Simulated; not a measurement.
**AlH₄ (doublet): inputs that go wrong at distance Al1–H5 = 1.595 Å**

2 inputs are run for AlH₄ (doublet) as typed; the log has to tell whether the result can be used and what must change.

Computed with an electronic-structure code, Gaussian basis. Level: the settings change from run to run.

**1. The geometry**

The geometry derives from a PBE0/def2-TZVP stationary point (not a proven minimum). One bond is set to the value named and the two fragments are kept rigid.

5 atoms, charge 0, spin multiplicity 2.

Atoms are counted from 1 here; the program's logs count them from 0.

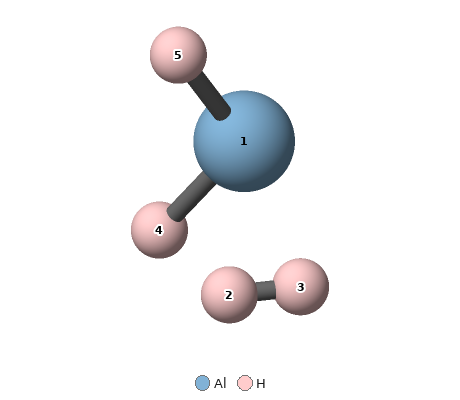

The structure; aluminium light blue, hydrogen pink; atoms are numbered from 1 in the order of the file.

**2. Try 1**

in.yaml

```yaml
crystal:
  periodic: [false, false, false]
  atoms:
    - {symbol: Al, position_ang: [-0.059867, 0.000147, -0.132768]}
    - {symbol: H, position_ang: [0.448722, 0.001802, 1.985772]}
    - {symbol: H, position_ang: [-0.317066, -0.008906, 1.956389]}
    - {symbol: H, position_ang: [0.733301, 1.383310, -0.188797]}
    - {symbol: H, position_ang: [0.737612, -1.380129, -0.199290]}
basis:
  gaussian: {orbitals: cc-pVDZ}
magnetization: {spin_polarized: false, initial_magnetization: 1}
correlation: {method: fic_mrcisd_q, electrons: all, active_space: {window: {electrons: 3, orbitals: 3}, places: [1, 2]}}
accuracy: high
```

Run with:

```sh
$ dft run in.yaml --threads 1 --pin off --events-out ev --progress --plain --max-ram 2393MiB
```

The log of the run:

```text
Error: invalid value for `correlation.active_space`: name one of window, places and ras
```

It took 0.03 s on 1 thread of Arm Neoverse V2, shared host.

**Diagnosis.** The run was refused. The active space is defined twice. Cure: keep one definition.

**3. Try 2**

in.yaml

```yaml
crystal:
  periodic: [false, false, false]
  atoms:
    - {symbol: Al, position_ang: [-0.059867, 0.000147, -0.132768]}
    - {symbol: H, position_ang: [0.448722, 0.001802, 1.985772]}
    - {symbol: H, position_ang: [-0.317066, -0.008906, 1.956389]}
    - {symbol: H, position_ang: [0.733301, 1.383310, -0.188797]}
    - {symbol: H, position_ang: [0.737612, -1.380129, -0.199290]}
basis:
  gaussian: {orbitals: "6-31++G**"}
magnetization: {spin_polarized: false, initial_magnetization: 1}
correlation: {method: mp4, electrons: outside_noble_gas}
```

The command is unchanged.

The log of the run:

```text
Error: YAML parse error: error: line 12 column 23: unknown variant `mp4`, expected one of mp2, rpa, ccsd, ccsd_t, bccd, bccd_t, ccsdt, ccsdt_q, ccsdt_q_b, ccsdtq, fci, sc_nevpt2, fic_nevpt4_sd, fic_mrcisd_q, fic_mrcisd_q_relaxed
  --> <input>:12:23
   |
10 |   gaussian: {orbitals: "6-31++G**"}
11 | magnetization: {spin_polarized: false, initial_magnetization: 1}
12 | correlation: {method: mp4, electrons: outside_noble_gas}
   |                       ^ unknown variant `mp4`, expected one of mp2, rpa, ccsd, ccsd_t, bccd, bccd_t, ccsdt, ccsdt_q, ccsdt_q_b, ccsdtq, fci, sc_nevpt2, fic_nevpt4_sd, fic_mrcisd_q, fic_mrcisd_q_relaxed
```

Wall time 0.03 s (1 thread of Arm Neoverse V2, shared host).

**Diagnosis.** The run was refused. The method's name isn't one that the program knows. Fix: name one from the list in the message.

**4. How the runs ended**

| try | level | ended | cause | time |
| --- | --- | --- | --- | --- |
| 1 | MRCISD+Q(3,3)/cc-pVDZ | refused | the active space is defined twice | 0.03 s |
| 2 | 'mp4'/6-31++G** | refused | the method's name isn't one that the program knows | 0.03 s |

2 refused.
